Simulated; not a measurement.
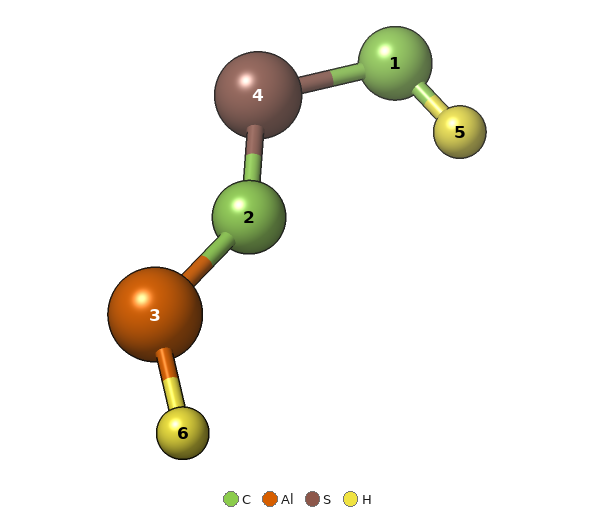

Atoms carry their numbers in the input. The species has charge −1 and is a spin singlet. Computed geometry: PBE-D4/def2-SVPD optimisation. No frequency run is at hand to confirm it as a minimum.

Estimate the angles S4–C1–H5, Al3–C2–S4, C2–Al3–H6, C1–S4–C2.

```csv
angle,degrees
S4–C1–H5,108.4
Al3–C2–S4,147.6
C2–Al3–H6,133.1
C1–S4–C2,115.5
```

Cost: the calculation behind this (6 atoms in its input) took 27 s of wall time on 2 threads of Intel Xeon 6975P-C. The host was shared, so the time is rough. The program was a development build.
